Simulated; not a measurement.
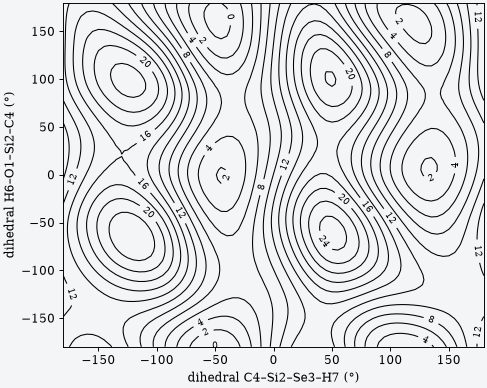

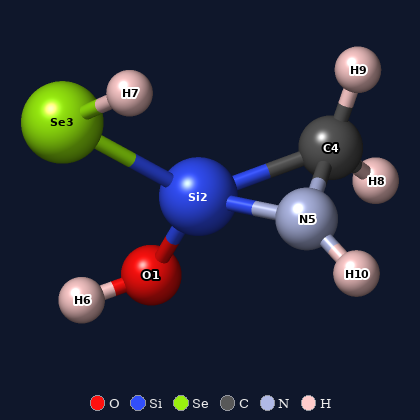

Energy landscape of CH₅NOSeSi, SMILES O[Si]1([SeH])CN1. The first coordinate is: dihedral C4–Si2–Se3–H7; the second: dihedral H6–O1–Si2–C4. Nothing is relaxed (all other coordinates rigid). Grid: 8 × 8 points. Energies: kJ/mol, counted from the lowest grid point. Theory: RKS PBE0-D4/def2-SVP.

The picture shows contour lines labelled in kJ/mol. Between grid points the surface is interpolated. The second picture is the structure at the lowest point.

Q: Where are the wells?

A: The lowest grid point is at dihedral C4–Si2–Se3–H7 = −45°, dihedral H6–O1–Si2–C4 = −180°. The bottom of the well lies between grid points, at about dihedral C4–Si2–Se3–H7 = −50°, dihedral H6–O1–Si2–C4 = 165°, about 0.73 kJ/mol lower on the interpolated surface. There are further wells near dihedral C4–Si2–Se3–H7 = −45°, dihedral H6–O1–Si2–C4 = 0° (1.9 kJ/mol above the lowest at that grid point); dihedral C4–Si2–Se3–H7 = 135°, dihedral H6–O1–Si2–C4 = 0° (1.9 kJ/mol above the lowest at that grid point); dihedral C4–Si2–Se3–H7 = 135°, dihedral H6–O1–Si2–C4 = 135° (2.3 kJ/mol above the lowest at that grid point). The highest grid point, dihedral C4–Si2–Se3–H7 = 45°, dihedral H6–O1–Si2–C4 = −45°, lies 24.2 kJ/mol above the lowest. On the interpolated surface the easiest way out of the lowest well to the well at dihedral C4–Si2–Se3–H7 = −45°, dihedral H6–O1–Si2–C4 = 0° passes a barrier of about 6.3 kJ/mol, counted from the interpolated bottom of the well. Round the minimum the valley is somewhat tilted: raising dihedral C4–Si2–Se3–H7 shifts the best value of dihedral H6–O1–Si2–C4 downwards (coupling k₁₂/√(k₁₁k₂₂) about 0.2).

The whole map (64 points run) took 9.5 min on 1 thread of Arm Neoverse V2 (shared host).
